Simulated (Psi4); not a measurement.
# Single-point calculation, with input and output: ScHOF$_{2}$

- system: ScHOF$_{2}$, SMILES [OH][Sc]([F])[F]
- method: wB97X-D/cc-pVDZ, RKS (Psi4 1.11)

The run did not end well. The geometry comes from this level: PBE0-D4/def2-TZVP.

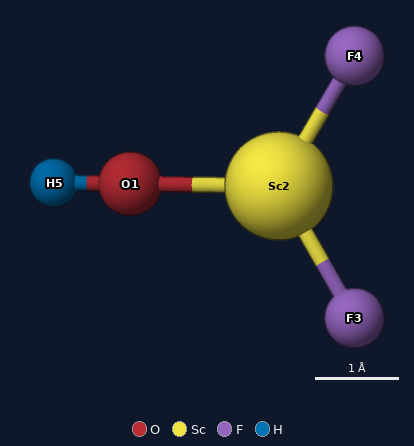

The input geometry (ball-and-stick view, seen at a tilt; atoms are numbered from 1 in the order of the input). Sticks mark near contacts. Bond lengths as drawn: F–Sc 1.85 Å, H–O 0.95 Å and O–Sc 1.85 Å.

What the run reported

| quantity | value |
| --- | --- |
| outcome | not converged |
| hardware | 1 thread of Intel Xeon (Granite Rapids), 16 GiB of memory available, shared host |
| wall time | 22 s |
| peak memory | 1 GiB |

What went wrong

The run did not converge: “psi4.driver.p4util.exceptions.SCFConvergenceError: Could not converge SCF iterations in 80 iterations.” Its last values are not results.

The input (job.py)
```python
import psi4

psi4.set_memory('1600 MB')
psi4.set_num_threads(1)
psi4.core.set_output_file('psi4.out', False)

mol = psi4.geometry("""
0 1
O     -0.378000     1.190600    -0.292600
Sc     0.175400    -0.529500     0.112900
F      1.563500    -0.818700     1.296800
F     -0.649300    -1.991500    -0.658200
H     -0.661800     2.075600    -0.500500
units angstrom
symmetry c1
""")

options = {'basis': 'cc-pVDZ', 'reference': 'rks', 'scf_type': 'df', 'diis': False, 'scf_initial_accelerator': 'none', 'maxiter': 80}
psi4.set_options(options)

e, wfn = psi4.energy('wb97x-d', return_wfn=True)
print('E =', round(e, 9))
```

Launch command:
```bash
python job.py
```

Output
```
=> Loading Basis Set <=

    Name: CC-PVDZ
    Role: ORBITAL
    Keyword: BASIS

   => WB97X-D: Empirical Dispersion <=

    Chai and Head-Gordon Dispersion Correction

        s6 =       1.000000

         ---------------------------------------------------------
                                   SCF
                              RKS Reference
                        1 Threads,   1525 MiB Core
         ---------------------------------------------------------

  ==> Geometry <==

    Molecular point group: c1
    Full point group: C1

    Geometry (in Angstrom), charge = 0, multiplicity = 1:

       Center              X                  Y                   Z               Mass
    ------------   -----------------  -----------------  -----------------  -----------------
         O           -0.563488128576     1.751430616356    -0.412887321463    15.994914619570
         SC          -0.010088128576     0.031330616356    -0.007387321463    44.955908280000
         F            1.378011871424    -0.257869383644     1.176512678537    18.998403162730
         F           -0.834788128576    -1.430669383644    -0.778487321463    18.998403162730
         H           -0.847288128576     2.636430616356    -0.620787321463     1.007825032230

  Running in c1 symmetry.

  Rotational constants: A =      0.17581  B =      0.17482  C =      0.08766 [cm^-1]
  Rotational constants: A =   5270.69952  B =   5240.88738  C =   2627.87559 [MHz]
  Nuclear repulsion =  204.239994838236612

  Charge       = 0
  Multiplicity = 1
  Electrons    = 48
  Nalpha       = 24
  Nbeta        = 24

  ==> Algorithm <==

  SCF Algorithm Type is DF.
  DIIS disabled.
  MOM disabled.
  Fractional occupation disabled.
  Guess Type is SAD.
  Energy threshold   = 1.00e-06
  Density threshold  = 1.00e-06
  Integral threshold = 1.00e-12

  ==> Primary Basis <==

  Basis Set: CC-PVDZ
    Blend: CC-PVDZ
    Number of shells: 36
    Number of basis functions: 90
    Number of Cartesian functions: 99
    Spherical Harmonics?: true
    Max angular momentum: 3

  ==> DFT Potential <==

   => LibXC <=

    Version 7.1.2

   => Composite Functional: WB97X-D <=

    wB97X-D Hyb-GGA Exchange-Correlation Functional

    Deriv               =              1
    GGA                 =           TRUE
    Meta                =          FALSE

    Exchange Hybrid     =           TRUE
    MP2 Hybrid          =          FALSE

   => Exchange-Correlation Functionals <=

    1.0000   wB97X-D range-separated functional

   => Exact (HF) Exchange <=

    0.7780            HF,LR [omega = 0.2000]
    0.2220               HF

   => LibXC Density Thresholds  <==

    XC_HYB_GGA_XC_WB97X_D:  1.00E-14

   => Molecular Quadrature <=

    Radial Scheme          =       TREUTLER
    Pruning Scheme         =           NONE
    Nuclear Scheme         =       TREUTLER

    Blocking Scheme        =         OCTREE
    BS radius alpha        =              1
    Pruning alpha          =              1
    Radial Points          =             75
    Spherical Points       =            302
    Total Points           =         109833
    Total Blocks           =            884
    Max Points             =            256
    Max Functions          =             90
    Weights Tolerance      =       1.00E-15

   => Loading Basis Set <=

    Name: (CC-PVDZ AUX)
    Role: JKFIT
    Keyword: DF_BASIS_SCF

  ==> Integral Setup <==

  DFHelper Memory: AOs need 0.094 GiB; user supplied 0.888 GiB.
  SCF_SUBTYPE=INCORE selected. In-core MEM_DF algorithm will be used.
  Using in-core AOs.

  ==> MemDFJK: Density-Fitted J/K Matrices <==

    J tasked:                   Yes
    K tasked:                   Yes
    wK tasked:                  Yes
    Omega:                2.000E-01
    Memory [MiB]:               909
    Algorithm:                 Core
    Schwarz Cutoff:           1E-12
    Mask sparsity (%):       0.4198
    Fitting Condition:        1E-10

   => Auxiliary Basis Set <=

  Basis Set: (CC-PVDZ AUX)
    Blend: CC-PVDZ-JKFIT + DEF2-UNIVERSAL-JKFIT
    Number of shells: 139
    Number of basis functions: 497
    Number of Cartesian functions: 645
    Spherical Harmonics?: true
    Max angular momentum: 6

  Cached 100.0% of DFT collocation blocks in 0.230 [GiB].

  Minimum eigenvalue in the overlap matrix is 1.3340977008E-04.
  Reciprocal condition number of the overlap matrix is 3.0987696822E-05.
    Using symmetric orthogonalization.

  ==> Pre-Iterations <==

  SCF Guess: Superposition of Atomic Densities via on-the-fly atomic UHF (no occupation information).

   -------------------------
    Irrep   Nso     Nmo
   -------------------------
     A         90      90
   -------------------------
    Total      90      90
   -------------------------

  ==> Iterations <==

                           Total Energy        Delta E     RMS |[F,P]|

   @DF-RKS iter SAD: -1034.76888052045047   -1.03477e+03   0.00000e+00
   @DF-RKS iter   1: -1035.98411400150690   -1.21523e+00   1.18512e-02
   @DF-RKS iter   2: -1034.95521465148795    1.02890e+00   2.29012e-02
   @DF-RKS iter   3: -1034.64971063599137    3.05504e-01   2.49979e-02
   @DF-RKS iter   4: -1017.81329776703683    1.68364e+01   7.24533e-02
   @DF-RKS iter   5:  -990.86316692886646    2.69501e+01   6.48412e-02
   @DF-RKS iter   6:  -970.31501898397300    2.05481e+01   8.18429e-02
   @DF-RKS iter   7:  -973.54170886534473   -3.22669e+00   8.17324e-02
   @DF-RKS iter   8:  -966.69554821685858    6.84616e+00   8.11101e-02
   @DF-RKS iter   9:  -973.10491944340777   -6.40937e+00   8.19059e-02
[... 61 lines of further cycles ...]
   @DF-RKS iter  71:  -973.07747710495642   -6.69021e+00   8.19185e-02
   @DF-RKS iter  72:  -966.38726677517616    6.69021e+00   8.11563e-02
   @DF-RKS iter  73:  -973.07747710495221   -6.69021e+00   8.19185e-02
   @DF-RKS iter  74:  -966.38726677488705    6.69021e+00   8.11563e-02
   @DF-RKS iter  75:  -973.07747710495323   -6.69021e+00   8.19185e-02
   @DF-RKS iter  76:  -966.38726677522118    6.69021e+00   8.11563e-02
   @DF-RKS iter  77:  -973.07747710495744   -6.69021e+00   8.19185e-02
   @DF-RKS iter  78:  -966.38726677516343    6.69021e+00   8.11563e-02
   @DF-RKS iter  79:  -973.07747710495346   -6.69021e+00   8.19185e-02
   @DF-RKS iter  80:  -966.38726677495004    6.69021e+00   8.11563e-02

PsiException: Could not converge SCF iterations in 80 iterations.

  Failed to converge.
```

Standard output
```
Traceback (most recent call last):
  [frames left out]
psi4.driver.p4util.exceptions.SCFConvergenceError: Could not converge SCF iterations in 80 iterations.
```
